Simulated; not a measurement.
# CoSi₂/AlP/NiSi₂, plane by plane

A film of AlP between CoSi₂ and NiSi₂, with empty space beyond the electrodes. The atoms were relaxed with PBE.

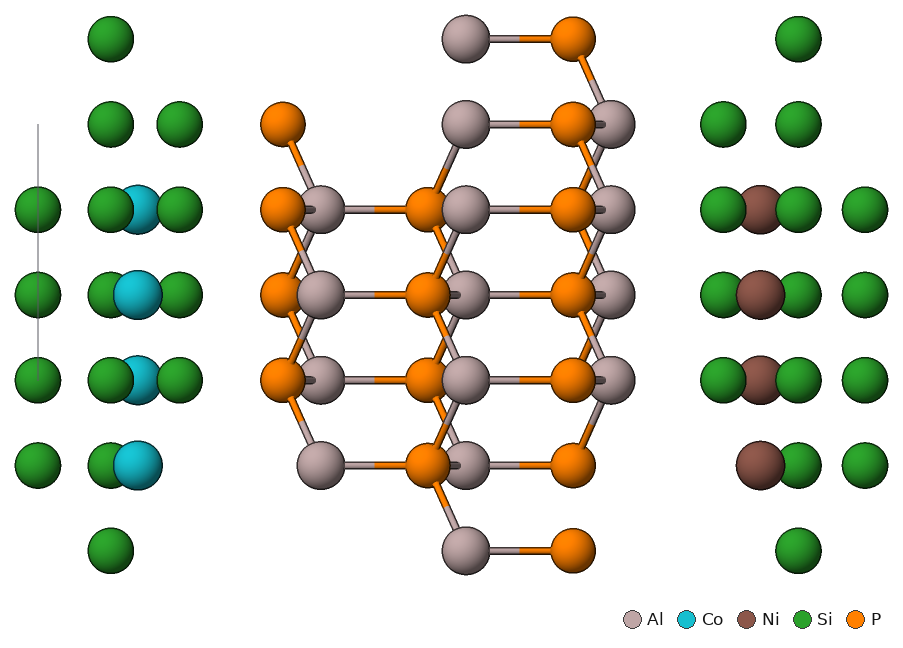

AlP has the zinc-blende structure here. Left to right the picture shows four planes of CoSi₂, six planes that each hold Al or P, and four planes of NiSi₂. From its first to its last plane the AlP film measures 7.29 Å. Next to it the electrodes' nearest planes stand 2.30 Å away on the left and 2.50 Å on the right. To share one net in the plane, the materials are stretched (+) or compressed (−) along the interface: AlP by −2.7 % and NiSi₂ by −1.3 %.

| plane | atoms | distance to the next (Å) |
| --- | --- | --- |
| 1 | 1 Si | 1.62 |
| 2 | 1 Si | 0.60 |
| 3 | 1 Co | 0.93 |
| 4 | 1 Si | 2.30 |
| 5 | 1 P | 0.84 |
| 6 | 1 Al | 2.38 |
| 7 | 1 P | 0.85 |
| 8 | 1 Al | 2.38 |
| 9 | 1 P | 0.84 |
| 10 | 1 Al | 2.50 |
| 11 | 1 Si | 0.83 |
| 12 | 1 Ni | 0.84 |
| 13 | 1 Si | 1.48 |
| 14 | 1 Si |  |

Run time: 15 s on 8 threads of Arm Neoverse V2, shared host (relaxation of atoms, PBE, Al3CoSi6NiP3, 14 atoms, k-mesh 8×8×1, cutoff 420 eV).
